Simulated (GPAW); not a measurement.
## Property calculation of PH2F3

The run: property calculation of PH2F3, SMILES F[PH2](F)F. Method and program: PBE/real-space grid, scalar-relativistic datasets (GPAW 26.7.0).

The geometry comes from this level: GFN2-xTB.

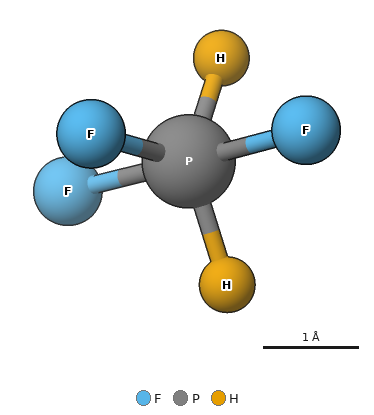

**Figure 1.** The input geometry (ball-and-stick view, seen at a tilt). Bond lengths as drawn: F–P 1.56 to 1.67 Å and H–P 1.36 Å.

### The input (run.py)
```python
import numpy as np
from ase import Atoms
from ase.units import Bohr, Debye
from gpaw import GPAW

# Geometry
positions_bohr = np.array(
              [[ -2.094138,   0.642129,  -2.257807],
               [  0.011206,  -0.137742,  -0.056767],
               [  2.114868,  -0.822106,   2.181613],
               [ -0.233627,   2.579873,   1.072382],
               [  1.826874,  -0.395236,  -1.866180],
               [ -1.625183,  -1.866898,   0.926759]])
system = Atoms(["F", "P", "F", "F", "H", "H"], positions=positions_bohr * Bohr)
system.center(vacuum=4.5)

# Ground state
calc = GPAW(mode="fd", xc="PBE", maxiter=150, h=0.18, txt="-")
system.calc = calc

energy = system.get_potential_energy()
print(f"Energy = {energy:.5f} eV")
forces = system.get_forces()
print("Forces (eV/Ang)")
for symbol, f in zip(system.symbols, forces):
    print(f'{symbol:2} {f[0]:9.4f} {f[1]:9.4f} {f[2]:9.4f}')
dipole = system.get_dipole_moment() / Debye
print(f"Dipole = {np.linalg.norm(dipole):.3f} D")
homo, lumo = calc.get_homo_lumo()
print(f"HOMO                    {homo:.3f} eV")
print(f"LUMO: {lumo:.3f} eV")
print(f"Gap                     {lumo - homo:.3f} eV")
```

Run on 1 thread of Arm Neoverse V2, 24 GiB of memory available, shared host.

Command:
```bash
python3 run.py
```

### Log
```
__  _  _
 | _ |_)|_||  |
 |__||  | ||/\| - 26.7.0

units:  Angstrom and eV
cores:  1
OpenMP: False

Versions:
  Python: 3.12.14
  ASE:    3.29.0
  Numpy:  2.5.5
  Scipy:  1.18.1
  Libxc:  7.0.0

        _gpaw.cpython-312-aarch64-linux-gnu.so

Input parameters:
  mode=FD(),
  h=0.18,
  maxiter=150,
  xc=XC(name='PBE')

Diagonalizing LCAO Hamiltonian
Converting LCAO to fd mode
        .---------------------------.
       /|                           |
      / |                           |
     /  |                           |
    /   |                           |
   /    |                           |
  /     |                           |
 *      |                           |
 |      |                           |
 |      |          F F              |
 |      |                           |
 |      |       H P                 |
 |      |       F    H              |
 |      |                           |
 |      .---------------------------.
 |     /                           /
 |    /                           /
 |   /                           /
 |  /                           /
 | /                           /
 |/                           /
 *---------------------------*

Atoms  # Å, Bohr magnetons
|   | symbol |        x |        y |        z |    initial magnetic moments |
|---|--------|----------|----------|----------|-----------------------------|
| 0 |      F | 4.500000 | 5.827720 | 4.500000 | ( 0.0000,  0.0000,  0.0000) |
| 1 |      P | 5.614100 | 5.415030 | 5.664740 | ( 0.0000,  0.0000,  0.0000) |
| 2 |      F | 6.727310 | 5.052880 | 6.849240 | ( 0.0000,  0.0000,  0.0000) |
| 3 |      F | 5.484540 | 6.853130 | 6.262260 | ( 0.0000,  0.0000,  0.0000) |
| 4 |      H | 6.574910 | 5.278770 | 4.707240 | ( 0.0000,  0.0000,  0.0000) |
| 5 |      H | 4.748160 | 4.500000 | 6.185200 | ( 0.0000,  0.0000,  0.0000) |

Unit cell  # Å
| periodic |         x |         y |         z |   lengths |    angles |
|----------|-----------|-----------|-----------|-----------|-----------|
|       no | 11.227310 |  0.000000 |  0.000000 | 11.227310 | 90.000000 |
|       no |  0.000000 | 11.353130 |  0.000000 | 11.353130 | 90.000000 |
|       no |  0.000000 |  0.000000 | 11.349240 | 11.349240 | 90.000000 |

Number of symmetries: 1
Symmetry operations  # r_c * U_cc + t_c -> r_c
|   | kind |            matrix            |
|---|------|------------------------------|
| 0 |  E   |  1, 0, 0,  0, 1, 0,  0, 0, 1 |

BZ-sampling:
  Number of BZ points: 1
  Number of IBZ points: 1

  Monkhorst-Pack size: [1, 1, 1]
  Monkhorst-Pack shift: [0, 0, 0]

K-points  # in reciprocal-cell coordinates
|   |                                coordinates |     weight |
|---|--------------------------------------------|------------|
| 0 | (  0.00000000,   0.00000000,   0.00000000) | 1.00000000 |

Uniform wave function grid shape: (np.int64(63), np.int64(63), np.int64(63))
Spin-components: 1 (collinear spins)
Bands:           18
Projectors:      26
Spin-degeneracy: 2
Datatype:        float64

  Storage: CPU
  Wave functions: 36_006_768 bytes (36_006_768 per core)

Parallelization:
  kpt:    1
  domain: 1
  band:   1

Density:
  Valence electrons: 28.0
  Components: 1
  Grid points: [64 64 64]
  Charge: 0.0  # |e|

Potential:
  Grid points: [64 64 64]

species:
  F:
    name:    Fluorine
    Z:       9.0
    valence: 7
    core:    2
    charge:  0.0  # [|e|]
    file:    F.PBE.gz
    compensation charges:
      type: gauss
      rc: 0.20  # [Å]
      lmax: 2
    cutoffs:
      filter: 1.14  # [Å]
      core: 0.74  # [Å]
    projectors
    | kind |    occ | energy [eV] | rcut [Å] |
    |------|--------|-------------|----------|
    |   2s |  2.000 |     -29.898 |    0.635 |
    |   2p |  5.000 |     -11.110 |    0.635 |
    |    s |        |      -2.687 |    0.635 |
    |    p |        |      16.102 |    0.635 |
    |    d |        |       0.000 |    0.635 |

    Using partial waves for F as LCAO basis

  P:
    name:    Phosphorus
    Z:       15.0
    valence: 5
    core:    10
    charge:  0.0  # [|e|]
    file:    P.PBE.gz
    compensation charges:
      type: gauss
      rc: 0.30  # [Å]
      lmax: 2
    cutoffs:
      filter: 1.69  # [Å]
      core: 1.81  # [Å]
    projectors
    | kind |    occ | energy [eV] | rcut [Å] |
    |------|--------|-------------|----------|
    |   3s |  2.000 |     -13.968 |    0.953 |
    |   3p |  3.000 |      -5.506 |    0.953 |
    |    s |        |      13.244 |    0.953 |
    |    p |        |      21.705 |    0.953 |
    |    d |        |       0.000 |    0.953 |

    Using partial waves for P as LCAO basis

  H:
    name:    Hydrogen
    Z:       1.0
    valence: 1
    core:    0
    charge:  0.0  # [|e|]
    file:    H.PBE.gz
    compensation charges:
      type: gauss
      rc: 0.15  # [Å]
      lmax: 2
    cutoffs:
      filter: 0.85  # [Å]
      core: 0.53  # [Å]
    projectors
    | kind |    occ | energy [eV] | rcut [Å] |
    |------|--------|-------------|----------|
    |   1s |  1.000 |      -6.494 |    0.476 |
    |    s |        |      20.717 |    0.476 |
    |    p |        |       0.000 |    0.476 |

    Using partial waves for H as LCAO basis

Reference energy: -17470.136339  # eV

eigensolver:
  PPCG
  Converge bands: occupied
  niter=2

density mixing:
  MSR1-Mixer
  Pratt-step length: 0.05
  Maximum mixing coefficient: 0.75
  Old densities: 10
  SVD Regularization: 0.005
  Good broyden scale: 1.0
  Trust region scale: 1.0
  Backstep threshold: 4.0
  History deletion threshold: 6.0
  Fourier metric: weight=20.0, sigma=0.015

occupation numbers:
  # Zero width

FastPoissonSolver using
    Stencil: 6*3+1=19 point O(h^6) finite-difference Laplacian
    FFT axes: []
    FST axes: [np.int64(0), np.int64(1), np.int64(2)]

xc functional:
  name: PBE with 2 nearest neighbor stencil
interpolation: tri-quintic # 5. degree polynomial

Initialization done in: 1.556 s

convergence criteria:
- Maximum [total energy] change in last 3 cyles: 0.0005 eV / valence electron
- Maximum integral of absolute [dens]ity change: 0.0001 electrons / valence electron
- Maximum integral of absolute [eigenst]ate change: 4e-08 eV^2 / valence electron
maximum number of iterations: 150

SCF iterations
|iter     |     time |      energy | eigst |  dens |
|---------|----------|-------------|-------|-------|
|iter:   1| 00:00:03 |  -28.954377 | +1.14 |       |
|iter:   2| 00:00:04 |  -28.632915 | -0.08 | -0.89 |
|iter:   3| 00:00:05 |  -27.155897 | +0.37 | -0.93 |
|iter:   4| 00:00:06 |  -27.137615 | -0.58 | -1.45 |
|iter:   5| 00:00:08 |  -27.132860 | -1.38 | -1.82 |
|iter:   6| 00:00:09 |  -27.133874c| -2.34 | -2.55 |
|iter:   7| 00:00:10 |  -27.134085c| -3.12 | -2.94 |
|iter:   8| 00:00:11 |  -27.134088c| -3.93 | -3.42 |
|iter:   9| 00:00:13 |  -27.134091c| -4.57 | -3.90 |
|iter:  10| 00:00:14 |  -27.134090c| -5.32 | -4.18c|
|iter:  11| 00:00:15 |  -27.134090c| -6.22 | -4.96c|
|iter:  12| 00:00:17 |  -27.134090c| -7.12 | -5.29c|
|iter:  13| 00:00:17 |  -27.134090c| -7.61c| -5.73c|

Converged in 13 steps
SCF loop duration: 15.441 s (1.188 s/step)
Energy contributions relative to reference atoms: (reference = -17470.136339)

Energy contributions:
  Kinetic:          29.670519
  Coulomb:         -29.302886
  Zero:              0.479643
  External:          0.000000
  Xc:              -27.981366
  Entropy:           0.000000
  Spinorbit:         0.000000
  ----------------------------
  Free energy:     -27.134090
  Extrapolated:    -27.134090

dipole moment: (0.023184, -0.284749, -0.118688)  # |e|*Ang

Fermi level: -5.282
Eigenvalues  # (at kpt = [0.000, 0.000, 0.000])
| band index |      eig [eV] | occ [0-2] |
|------------|---------------|-----------|
|          0 |       -31.659 |     2.000 |
|        ... |               |           |
|          6 |       -13.218 |     2.000 |
|          7 |       -11.425 |     2.000 |
|          8 |       -10.912 |     2.000 |
|          9 |       -10.448 |     2.000 |
|         10 |       -10.219 |     2.000 |
|         11 |        -9.391 |     2.000 |
|         12 |        -9.278 |     2.000 |
|         13 |        -8.709 |     2.000 |
|         14 |        -1.854 |     0.000 |
|         15 |        -0.571 |     0.000 |
|         16 |         0.360 |     0.000 |
|         17 |         0.411 |     0.000 |

Gap: 6.855 eV
Transition (v -> c):
  (s=0, k=0, n=13, [0.00, 0.00, 0.00]) -> (s=0, k=0, n=14, [0.00, 0.00, 0.00])
No difference between direct/indirect transitions
vacuum-level: 0.000  # V
Energy = -27.13409 eV

Forces  # eV/Ang
|        x |        y |        z |
|----------|----------|----------|
|  0.09049 | -0.58107 |  0.03938 |  # F    0
| -0.06491 |  1.11331 |  0.47497 |  # P    1
| -0.03098 | -0.39243 | -0.41300 |  # F    2
|  0.05509 |  0.89746 |  0.45232 |  # F    3
|  0.65435 | -0.33494 | -0.71991 |  # H    4
| -0.55436 | -0.84060 |  0.24129 |  # H    5

Force computation time: 0.064  # s
Forces (eV/Ang)
F     0.0905   -0.5811    0.0394
P    -0.0649    1.1133    0.4750
F    -0.0310   -0.3924   -0.4130
F     0.0551    0.8975    0.4523
H     0.6544   -0.3349   -0.7199
H    -0.5544   -0.8406    0.2413
Dipole = 1.486 D
HOMO                    -8.709 eV
LUMO: -1.854 eV
Gap                     6.855 eV
```

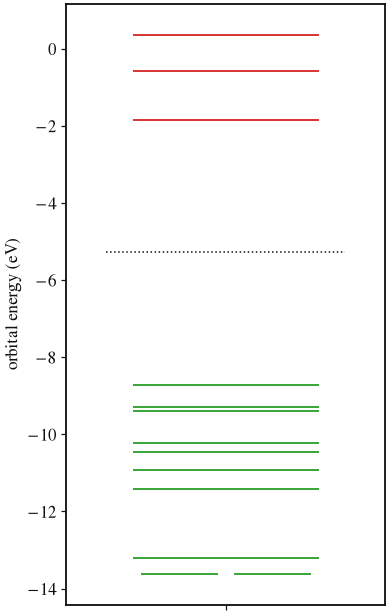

**Figure 2.** Orbital energies near the frontier; the dotted line parts filled from empty levels, and levels within 0.02 eV of each other stand side by side. Highest filled −8.71 eV, lowest empty −1.85 eV, 6.86 eV apart.

### Summary

```tsv
quantity	value
outcome	converged
energy relative to the program's reference atoms	−27.1341 eV
largest force	1.212 eV/Å
HOMO	−8.71 eV
LUMO	−1.85 eV
dipole moment	1.49 D
wall time	18 s
peak memory	0.74 GiB
```
